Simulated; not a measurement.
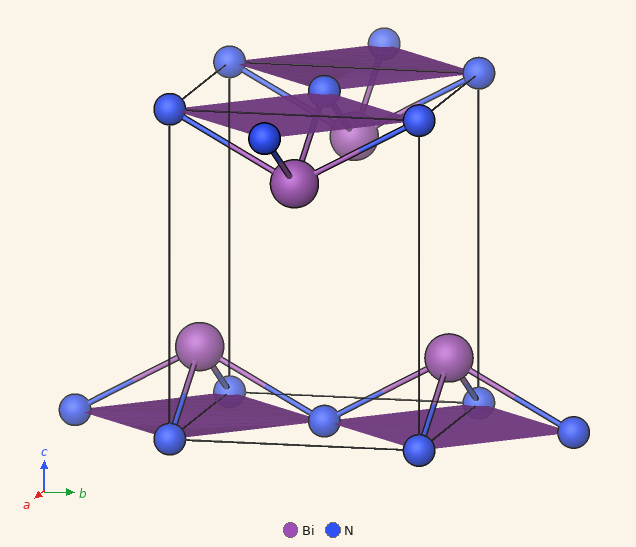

An orthographic polyhedral view of the structure, slightly off an axis. The lines enclose the conventional unit cell; boundary atoms appear with their images. Some neighbours outside the box are added.

BiN, space group P4/nmm (No. 129), a = 4.052 Å, b = 4.052 Å, c = 5.312 Å, α = 90.00°, β = 90.00°, γ = 90.00°. Its origin is a structure type filled with these elements by a generator (whether the compound takes this form wasn't checked). Earlier steps of the study, as a rule a relaxation of our own, may have changed the cell and positions, so they can lie some per cent off the listed ones. It was the input of a calculation with the program.

This one geometry was computed with an electronic-structure code (DFT, plane waves, PAW) at four levels of theory: r2SCAN, LDA, PBEsol and PBE with spin-orbit coupling.

Which level gives the highest pressure at this volume, and what does that say about its equilibrium volume?

Answer. Highest: PBE with spin-orbit coupling (0.6 GPa), which points to the largest equilibrium volume. Lowest, with the smallest volume: LDA (-5.2 GPa). Levels within 0.5 GPa of each other can't be told apart.

How does the band gap change with the level of theory?

Answer. All levels give a metal, though semilocal functionals underestimate gaps and can close a small one.

Collect the results in a table.

Answer.
| level | cutoff (eV) | k-mesh of the run's cell | gap (eV) | pressure (GPa) |
| --- | --- | --- | --- | --- |
| r2SCAN | 500 | 8×8×6 | metal | -2.9 |
| LDA | 420 | 8×8×6 | metal | -5.2 |
| PBEsol | 420 | 8×8×6 | metal | -3.2 |
| PBE with spin-orbit coupling | 420 | 8×8×6 | metal | 0.6 |

Gaps are taken on the k-mesh, the band path or extra points of each run.

Wall time of the runs with 4 atoms in the input: PBEsol single point, 3.5 s; LDA single point, 3.6 s; r2SCAN single point, 8.3 s; PBE single point with spin-orbit coupling, 33 s. They ran on 2 threads of Arm Neoverse V2. Launch command: `dft run input.yaml --threads 2 --pin off --max-ram 2662MiB --backend cpu --events-out ev --progress --plain --runs-dir out`. The times give a sense of scale, and aren't a controlled comparison. The hosts were shared, and the program was a development build.
